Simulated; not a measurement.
CH₆BClO: several calculations on one system

**1. Relaxation**

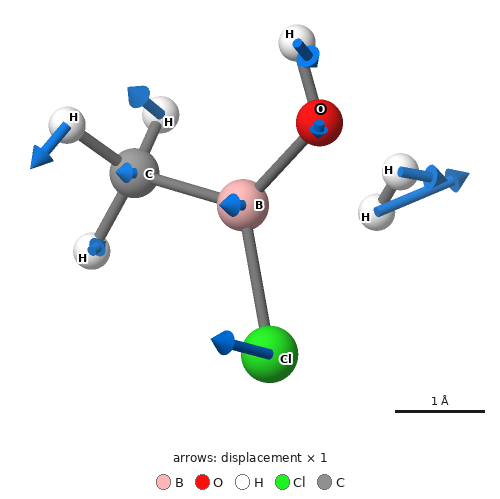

A relaxation of CH$_{6}$BClO. The starting structure is drawn; blue arrows show the displacements, at their true length. The two geometries are superimposed by the best rigid fit.

Style: ball-and-stick. Shown face on.

The run was meant to prepare an end point of a later path (reaction) calculation, from a guessed geometry; whether the relaxed structure still is that end point isn't judged here.

Computed with an electronic-structure code, RKS B3LYP-D4/6-31G*.

Input file:
```yaml
crystal:
  periodic: [false, false, false]
  atoms:
    - { symbol: B, position_ang: [-0.024886, -0.280788, 0.10038] }
    - { symbol: O, position_ang: [0.026599, -0.45644, 1.469202] }
    - { symbol: H, position_ang: [-0.860501, -0.406057, 1.856881] }
    - { symbol: Cl, position_ang: [1.539034, -0.471376, -0.731045] }
    - { symbol: C, position_ang: [-1.349141, -0.029187, -0.71211] }
    - { symbol: H, position_ang: [-1.982672, -0.922888, -0.683464] }
    - { symbol: H, position_ang: [-1.937553, 0.783238, -0.279948] }
    - { symbol: H, position_ang: [-1.165145, 0.206337, -1.760326] }
    - { symbol: H, position_ang: [0.261651, 2.06454, 0.538292] }
    - { symbol: H, position_ang: [0.265315, 1.730622, 1.162037] }
basis:
  gaussian: { orbitals: "6-31G*" }
hamiltonian:
  xc: b3lyp
  dispersion: d4
relax:
  f_tol: 0.03
  max_steps: 50
```

Command:
```bash
dft run input.yaml --threads 1 --pin off --max-ram 2048MiB --backend cpu --events-out ev --progress --plain --runs-dir out
```

What did the optimiser do to the structure, and how much energy did it gain?

Answer. The energy falls by 6.28 kcal/mol in 18 accepted moves (22 points after the start). The largest force component goes from 1.2 to 0.016 eV/Å. The line search rejected the trial steps at points 7, 10, 15, 21 of the run, counted from 0. The forces were under the threshold at step 19 (counted from 0), but the run went on from there. H9 moves most after the best rigid fit: 1.28 Å. By element the largest moves are H 1.28 Å, Cl 0.96 Å, B 0.35 Å, C 0.27 Å, O 0.22 Å. Near-neighbour distances that change, for instance: H9–H10 0.708 → 0.743 Å, B1–O2 1.381 → 1.355 Å, B1–Cl4 1.781 → 1.786 Å, C5–H7 1.092 → 1.097 Å. Among the angles between lasting bonds that change: B1–C5–H8 112.9° → 110.1°, B1–C5–H7 111.6° → 113.8°. Among other motions, groups turn about B1–C5 by about 50°.

Limits of the set-up: the start holds two separate molecules, 2.2 Å apart at their closest, whose relative position is a soft coordinate.

**2. Relaxation**

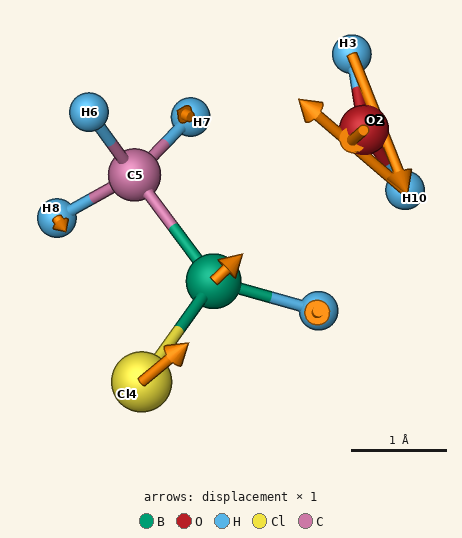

This is a relaxation of CH₆BClO. The starting structure is drawn; orange arrows show the displacements, at their true length. The two geometries are superimposed by the best rigid fit.

A ball-and-stick model, seen at a tilt.

The run was meant to prepare an end point of a later path (reaction) calculation, from a guessed geometry; whether the relaxed structure still is that end point isn't judged here.

These are results of RKS B3LYP-D4/6-31G* in the program, not measurements.

The input:
```yaml
crystal:
  periodic: [false, false, false]
  atoms:
    - { symbol: B, position_ang: [0.133521, 0.501376, -0.448069] }
    - { symbol: O, position_ang: [-0.063712, -0.066469, 2.087379] }
    - { symbol: H, position_ang: [-1.030302, -0.078787, 2.150874] }
    - { symbol: Cl, position_ang: [1.544742, -0.385692, -1.048758] }
    - { symbol: C, position_ang: [-1.313173, 0.056541, -0.847794] }
    - { symbol: H, position_ang: [-1.485732, -0.997097, -0.599256] }
    - { symbol: H, position_ang: [-2.097269, 0.660497, -0.382265] }
    - { symbol: H, position_ang: [-1.438124, 0.134091, -1.935443] }
    - { symbol: H, position_ang: [0.378354, 1.52068, 0.122606] }
    - { symbol: H, position_ang: [0.144396, 0.87286, 1.860625] }
basis:
  gaussian: { orbitals: "6-31G*" }
hamiltonian:
  xc: b3lyp
  dispersion: d4
relax:
  f_tol: 0.03
  max_steps: 50
```

Run as
```bash
dft run input.yaml --threads 1 --pin off --max-ram 2048MiB --backend cpu --events-out ev --progress --plain --runs-dir out
```

Atoms of which element are displaced furthest, and by how much?

Hydrogen: up to 1.64 Å, against 0.72 Å for oxygen.

What did the optimiser do to the structure, and how much energy did it gain?

The largest move after the best rigid fit is that of H3, 1.64 Å. By element the largest moves are H 1.64 Å, O 0.72 Å, Cl 0.71 Å, B 0.43 Å, C 0.07 Å. Some distances before and after: B1–O2 2.606 → 1.716 Å, B1–Cl4 1.772 → 1.877 Å, B1–C5 1.565 → 1.583 Å, O2–H10 0.988 → 0.977 Å. Bond angles that change, for instance: Cl4–B1–C5 120.5° → 114.9°, Cl4–B1–H9 115.2° → 111.5°, C5–B1–H9 123.7° → 120.3°. After 27 accepted moves (31 points after the start) the energy has fallen by 43.0 kJ/mol. The largest force component goes from 0.8 to 0.0096 eV/Å. The line search rejected the trial steps at points 11, 17, 24, 26 of the run, counted from 0.

**3. Path**

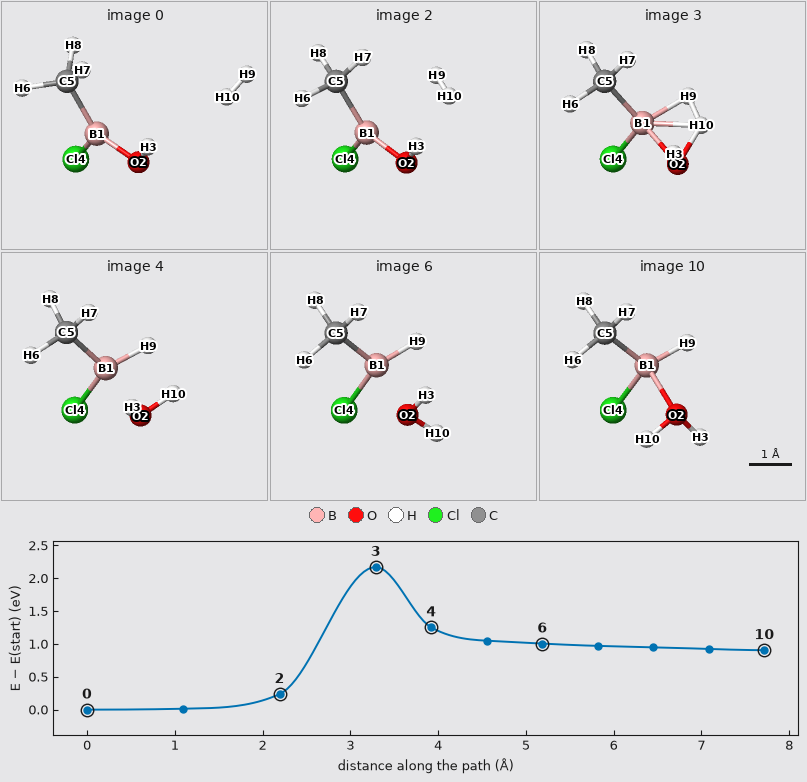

A nudged-elastic-band calculation for CH6BClO, made up at the start of CH4BClO and H2. Images are numbered from 0 (start) to 10 (end). The picture is a ball-and-stick view, seen at a tilt.

Theory: RKS B3LYP-D4/6-31G*. Run with 9 movable images; climbing image; force threshold 0.05 eV/Å; iteration limit 38; starting path through a guess of the saddle point.

Describe the mechanism and the energy profile.

Answer. Breaking: H9–H10 (0.74 → 1.03 at the top → 3.06 Å). Forming: B1–H9 (3.91 → 1.36 at the top → 1.20 Å), O2–H10 (2.67 → 1.27 at the top → 0.98 Å). Forward barrier 2.17 eV, backward barrier 1.27 eV, with image 3 at the top; the reaction energy is +0.91 eV. The band converged in 32 iterations. The largest component of the band force went from 1400 to 0.039 eV/Å. The climbing image converged on the top of the path. Its vibrational analysis gives one imaginary mode (1454i cm⁻¹), as a transition state must have.

Limits of the set-up: the start holds two separate molecules, 2.6 Å apart at their closest, whose relative position is a soft coordinate.

The run took 16 min on 1 thread of AMD EPYC 7R43 64-Core Processor (Zen 3), on a shared host, peak memory 0.16 GiB.
